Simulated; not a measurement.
# Scatterers in a linear Au-Cl chain, part 6 of 6

Which defect blocks the current most, and in which spin?

DFT PBE, plane waves, PAW; relaxation of a chain's period (the session's first sound run).

So far, conductance of the junction (G₀): step 5 (transmission between the leads, 14 atoms, spin collinear …) 2.3e-9. Also absolute moment (μB): step 4 (relaxing the junction, 14 atoms, spin collinear, defect one …) 3.91; step 5 3.95.

### Step 9. Transmission, 15 atoms, spin none, defect S placed at the side, top site

This step: DFT PBE, plane waves, PAW; transmission of a junction in a chain.

The transmission is computed for this geometry in the same way.

The input, input.yaml:

```yaml
crystal:
  lattice:
    - [7.5, 0.0, 0.0]
    - [0.0, 7.5, 0.0]
    - [0.0, 0.0, 32.1867395177]
  atoms:
    - { symbol: Au, position: [0.5, 0.5, 1.0e-10] }
    - { symbol: Cl, position: [0.5, 0.5, 0.0714285711] }
    - { symbol: Au, position: [0.5, 0.5, 0.1428571431] }
    - { symbol: Cl, position: [0.5, 0.5, 0.2142857141] }
    - { symbol: Au, position: [0.5, 0.5, 0.2857142861] }
    - { symbol: Cl, position: [0.5, 0.5, 0.3571428571] }
    - { symbol: Au, position: [0.5, 0.6319551151, 0.4489831763] }
    - { symbol: Cl, position: [0.5, 0.4246840665, 0.5030536084] }
    - { symbol: Au, position: [0.5, 0.5, 0.5714285711] }
    - { symbol: Cl, position: [0.5, 0.5, 0.6428571431] }
    - { symbol: Au, position: [0.5, 0.5, 0.7142857141] }
    - { symbol: Cl, position: [0.5, 0.5, 0.7857142861] }
    - { symbol: Au, position: [0.5, 0.5, 0.8571428571] }
    - { symbol: Cl, position: [0.5, 0.5, 0.9285714286] }
    - { symbol: S, position: [0.5, 0.760215251, 0.3862690969] }
kpoints:
  mp_grid: { grid: [1, 1, 4] }
scf:
  occupations: { method: fermi_dirac, width: 0.05 }
hamiltonian:
  xc: pbe
output:
  transmission:
    e_range: [-2, 2]
    de: 0.035
    kmesh: [1, 1]
    reduced_basis: true
    leads: [[12, 0]]
  dos: { projected: true, e_range: [-4, 3] }
  write_potential: true
  write_density: true
  volumetric_format: npy
```

Launch:

```bash
dft run input.yaml --threads 4 --pin off --max-ram 8192MiB --backend cpu --events-out ev --progress --plain --runs-dir out
```

Numbers of over 12 decimals in the logs are rounded to 6 here.

What it wrote:

```text
[...]
Crystal: 15 atoms, lattice volume = 1810.504 Å³
Basis set: ecut = 420 eV, 35483 PW (Γ)
Bands: 113, of which v1, the nominal top of the filled ones, is band 94 counted from 1 (93 counted from 0)
Symmetry: 2 space group operations
[...]
k-points: 3 of 4 (time reversal used)
[...]
SCF iter   1: F=—  HF=-100501.795516 eV  |F-HF|=—  |Δ(HF+E_count)|=         —  Δρ=2.12e-3  dr2=1.57e-1  ethr=1.77e-3  ⟨swp⟩=9.3  Hψ=1587  notcnv=0  defer=9
[...]
SCF iter   8: F=-100501.759883 eV  HF=-100501.759883 eV  |F-HF|=1.42e-8  |Δ(HF+E_count)|=   4.40e-8  Δρ=1.31e-6  dr2=3.13e-8  ethr=5.32e-11  ⟨swp⟩=19.3  Hψ=1516  notcnv=0
SCF 1 converged in 8 iterations: F = -100501.759883 eV  dr2 = 3.13e-8
[...]
transmission: 40 of 240 steps passed
transmission: 80 of 240 steps passed
[...]
transmission: 240 of 240 steps passed
[...]
Second SCF, for the conductance: iteration 1, dr2 7.823e-7 eV
Second SCF, for the conductance: iteration 2, dr2 5.324e-8 eV
Second SCF, for the conductance: iteration 3, dr2 1.063e-8 eV
transmission: 40 of 240 steps passed
transmission: 80 of 240 steps passed
[...]
transmission: 240 of 240 steps passed
SCF converged after 8 iterations
Free energy (F): -100501.759883 eV
[...]
Internal energy: -100501.759539 eV  (E = F + TS)
E sigma→0 (E₀):  -100501.759711 eV
Entropy (-TS):   -0.000344 eV (-0.023 meV/atom)
Fermi energy:    -2.748490 eV
[...]
--- Band table (eV) ---
  k-point 0: bands = [... 90 lower, -4.0287, -3.7369, -3.7307, -3.1796, -2.3278, -1.7691, -1.4836, -0.6512, ... 15 higher]
  k-point 1: bands = [... 90 lower, -4.0503, -3.7364, -3.7241, -3.1800, -2.3166, -1.8270, -1.4223, -0.6586, ... 15 higher]
  k-point 2: bands = [... 90 lower, -4.0747, -3.7360, -3.7180, -3.1803, -2.3043, -1.8740, -1.3722, -0.6669, ... 15 higher]
--- Transmission ---
  basis      : 497 plane waves across, 40 finite elements along
  points     : 1, standing for a mesh of 1 x 1
  unconverged: the k-mesh may be too coarse, since an axis without vacuum has one point: set a kmesh with more there, and mesh_tolerance
  filling    : by the input's occupations and mesh, since a second SCF (3 iterations) under fermi_dirac of width 0.025852 eV on a mesh of 1 x 1 x 6 was given up (it leaves the leads farther from neutral, as where the junction pins its level). The conductance of leads with a gap can be off by orders of magnitude
[...]
filled         : 369.3 meV over the level at which it is neutral
    channels       : 0.000000e0 a spin
[...]
slowest decay  : 0.1018 /Å at (0.0000, 0.0000)
  junction   : crystal 0 to crystal 0, 1.85 to 29.44 Å
    transmission   : 0.000000e0 a spin
[...]
conductance    : 1.5767e7 S/m² at 300 K (1.5850e7 on every other energy)
[...]
resistance     : 6.3361e4 Ω µm² beyond half of each lead's own
```

Elapsed: 2 min, on 4 threads of Arm Neoverse V1, shared host; peak memory 3.3 GiB; 6.9 min of CPU time.

This step gave:

- energy at zero smearing: -100501.7597 eV
- step of the lead's Hamiltonian: 126.7 meV
- slowest decay in the lead at the energy nearest the Fermi level: 0.1018 Å⁻¹
- conductance of the junction: 1.14e-7 G₀

The transmission, one spin by energy, zero at the Fermi level:

| energy (eV) | transmission, one spin |
| --- | --- |
| -2.0000 | 0.278 |
| -1.9300 | 0.424 |
| -1.7550 | 0.266 |
| -1.6150 | 0.219 |
| -1.5100 | 0.103 |
| -1.2650 | 0.0372 |
| -0.9850 | 0 |
| -0.7400 | 0 |
| -0.4950 | 0 |
| -0.2500 | 0 |
| -0.0050 | 0 |
| 0.2400 | 2.5e-4 |
| 0.4850 | 0.0106 |
| 0.7650 | 0.0570 |
| 1.0100 | 0.219 |
| 1.0800 | 0.244 |
| 1.2550 | 0.138 |
| 1.5000 | 0.0388 |
| 1.7450 | 0.0110 |

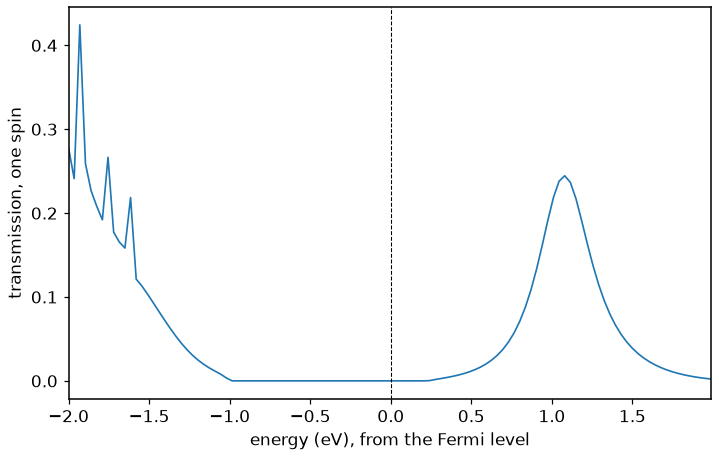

Transmission, one spin against energy.

Table of open channels of the lead, one spin by energy, zero at the Fermi level:

| energy (eV) | open channels of the lead, one spin |
| --- | --- |
| -2.000 | 2 |
| -1.790 | 2 |
| -1.615 | 2 |
| -1.405 | 2 |
| -1.195 | 2 |
| -0.985 | 0 |
| -0.810 | 0 |
| -0.600 | 0 |
| -0.390 | 0 |
| -0.215 | 0 |
| -0.005 | 0 |
| 0.205 | 0 |
| 0.415 | 1 |
| 0.590 | 1 |
| 0.800 | 1 |
| 1.010 | 1 |
| 1.185 | 1 |
| 1.395 | 1 |
| 1.605 | 1 |
| 1.815 | 1 |

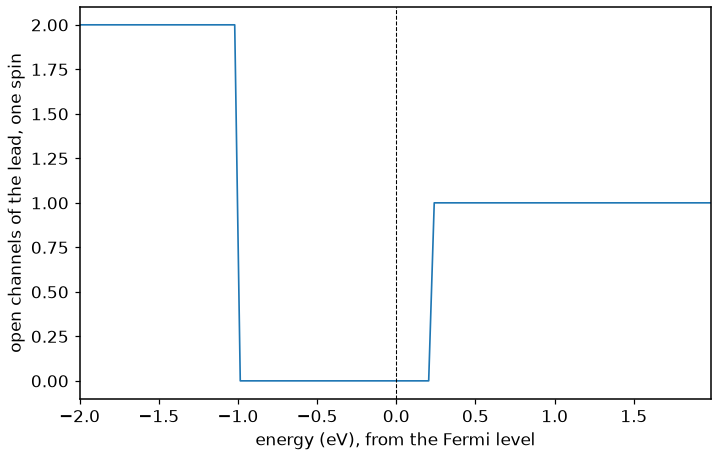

Open channels of the lead, one spin against energy.

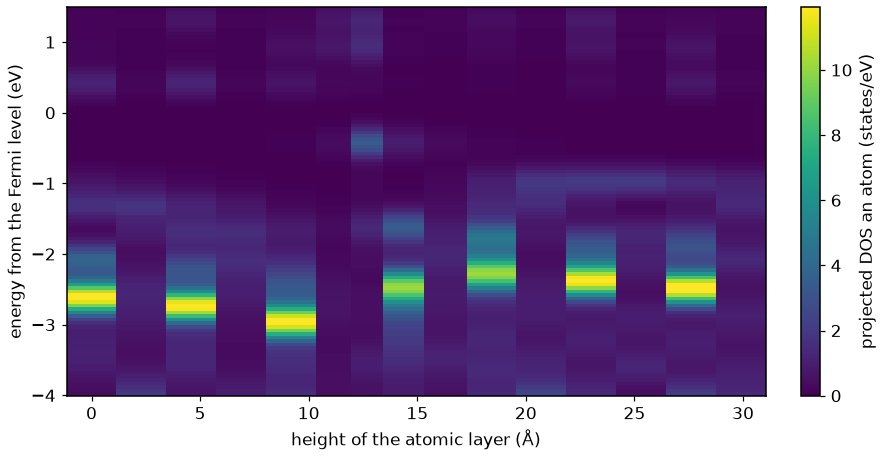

Projected DOS an atom over height of the atomic layer and energy from the Fermi level. Layers: Au Cl Au Cl Au Cl S Au Cl Au Cl Au Cl Au Cl (hydrogen named only where alone); broadened by a Gaussian of 0.15 eV, since few k-points sample the long cell.

The conductance is 1.1e-7 G₀, with 0 channels a spin open in the lead. The lead's Hamiltonian steps by 126.7 meV, which the program calls too much for a lead. The largest term of the program's error estimate is over 1000 %.

### Step 10. A varied input

This step: DFT PBE, plane waves, PAW; transmission of a junction in a chain; changed: scf.max_iter = [1, 2].

System of this step: linear Au-Cl chain, one Au replaced by Ta. The cell holds 14 atoms: 6 Au, 7 Cl and 1 Ta. Cell: a = 7.500 Å, b = 7.500 Å, c = 32.799 Å, α = 90.0°, β = 90.0°, γ = 90.0°. Regions: held atoms, 12 atoms (6 Au and 6 Cl); free atoms, 2 atoms (1 Ta and 1 Cl). Vacuum lies along a and b. The structure's axis is c.

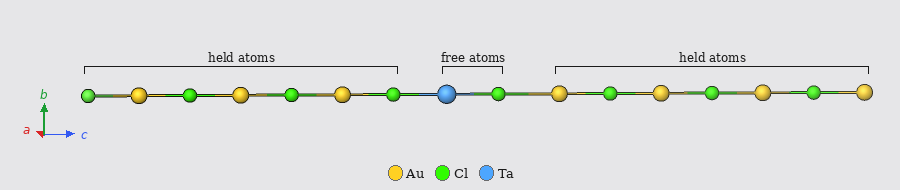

The cell of this step (gold yellow, chlorine green, tantalum blue). Some periodic images of atoms are drawn too.

The input of the transmission run (one Au replaced by Ta) is made doubtful on purpose. The ELF is not written this time.

input.yaml, the sections that differ from step 9:

```yaml
crystal:
  lattice:
    - [7.5, 0.0, 0.0]
    - [0.0, 7.5, 0.0]
    - [0.0, 0.0, 32.7987395177]
  atoms:
    - { symbol: Au, position: [0.5, 0.5, -1.0e-10] }
    - { symbol: Cl, position: [0.5, 0.5, 0.0700957679] }
    - { symbol: Au, position: [0.5, 0.5, 0.1401915349] }
    - { symbol: Cl, position: [0.5, 0.5, 0.2102873029] }
    - { symbol: Au, position: [0.5, 0.5, 0.2803830704] }
    - { symbol: Cl, position: [0.5, 0.5, 0.3504788379] }
    - { symbol: Ta, position: [0.5, 0.5, 0.4241331434], spin: 1.41 }
    - { symbol: Cl, position: [0.5, 0.5, 0.4953784545] }
    - { symbol: Au, position: [0.5, 0.5, 0.5794253944] }
    - { symbol: Cl, position: [0.5, 0.5, 0.6495211619] }
    - { symbol: Au, position: [0.5, 0.5, 0.7196169299] }
    - { symbol: Cl, position: [0.5, 0.5, 0.7897126969] }
    - { symbol: Au, position: [0.5, 0.5, 0.8598084649] }
    - { symbol: Cl, position: [0.5, 0.5, 0.9299042324] }
magnetization:
  spin_polarized: true
scf:
  occupations: { method: fermi_dirac, width: 0.05 }
  max_iter: [1, 2]
# kpoints, hamiltonian, output: as in step 9
```

What it wrote:

```text
Error: YAML parse error: error: line 27 column 13: expected string scalar
  --> <input>:27:13
   |
25 | scf:
26 |   occupations: { method: fermi_dirac, width: 0.05 }
27 |   max_iter: [1, 2]
   |             ^ expected string scalar
28 | hamiltonian:
29 |   xc: pbe
   |
```

It took 0.02 s on 4 threads; peak memory 0.021 GiB.

The input was rejected at the start.

The program's message: “Error: YAML parse error: error: line 27 column 13: expected string scalar”

The change that led to it: scf.max_iter = [1, 2].

### Step 11. Results

| Property | Result |
| --- | --- |
| conductance of the perfect wire | 8.5e-11 G₀ |
| conductance, one Au replaced by Ta | 2.3e-9 G₀ (one error term of 2788 %, so a rough value at best) |
| conductance, one Au replaced by Na | 5.6e-13 G₀ (one error term of 107 %, so a rough value at best) |
| conductance, S placed at the side, top site | 1.1e-7 G₀ (one error term of 1083 %, so a rough value at best) |

What this shows: Summed over the computed window, 6 % of the lead's open channels pass the defect. The undoped leads have a gap, so the conductance at their level is exponentially small; the transmission in the bands is what a gate or doping would reach. Transport is coherent and elastic here: the atoms are frozen, so scattering by vibrations plays no part. In 3 junction runs the lead taken from the cell conducts 7.4e-10 G₀ to 1.2e-4 G₀ against 8.5e-11 G₀ for the perfect chain's own run, a sign of another magnetic state or a shifted level there. With S placed at the side, top site several atoms of the wire itself moved far in the relaxation, so the changed stretch between the held leads may scatter as well as the defect. Adsorbates are named by the site where they were placed; the distances after each relaxation show where they ended. The free region is short: held atoms still bear up to 0.8 eV/Å after a relaxation, and in that cell it isn't centred on the defect. Spin-orbit coupling is left out, which matters for the bands of heavy atoms. No search over magnetic orders was made; another may lie lower. In 2 runs the program finds the step of the lead's Hamiltonian too large, so longer leads may change the transmission. One term of the program's error estimate for a conductance, of a junction or of the perfect wire, exceeds 1000 % in this session. The adsorbed S moved by 1.4 Å in the relaxation, so the site named is where it was put. The program marked the mesh across the current as unconverged: one point across may be too few, as where atoms come near their images or a face has no vacuum. The second SCF at the leads' temperature was given up in a run, so its level rests on the typed smearing.

[Logs are printed without paths, hosts, clocks, repeated set-up lines and the standing remarks that a program may print on its own settings, such as how far it seeks lower states.]

[Hosts, paths, dates, database ids (printed as entryN), source tags and the programs' standing remarks are cut or masked in the printed files.]
